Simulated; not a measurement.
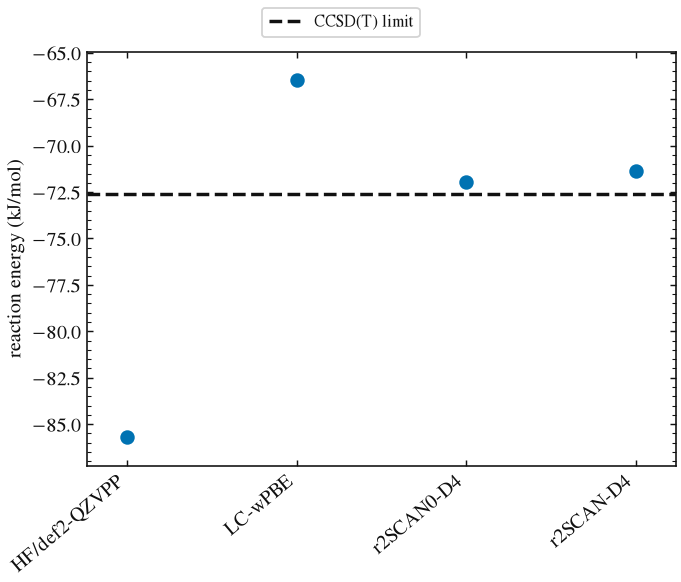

Electronic reaction energy of CH₆FNSi (FCN[SiH3]) + CH₄ClO₂Sc (C[O][Sc]([OH])[Cl]) → CH₆ClO₂ScSi (C[O][Sc]([Cl])[O][SiH3]) + CH₄FN (NCF) (SMILES in brackets) at several levels (functionals in def2-TZVPP unless a basis is named), isolated molecules at PBE0-D4 triple-zeta geometries, minima by their frequencies, no zero-point or thermal terms. The line is frozen-core CCSD(T) at the basis limit (MP2 extrapolated from triple and quadruple zeta, plus CCSD(T) less MP2 in a smaller set). No dispersion term is added to LC-wPBE.

**What range do the values span, the line included?**

From −85.7 kJ/mol (HF/def2-QZVPP) to −66.5 kJ/mol (LC-wPBE).

**What do zero-point energy and temperature add?**

Zero-point change 4.5 kJ/mol; at 298.15 K and 1 bar the CCSD(T) limit plus thermal terms gives an enthalpy of reaction of −68.0 and a free energy of −72.7 kJ/mol (harmonic PBE0-D4 modes, ideal gas).

Known limits of this run: no scalar relativity up to krypton; outer-core shells are correlated without core-valence functions, which makes the correlated values less sure; one conformer of each flexible molecule.
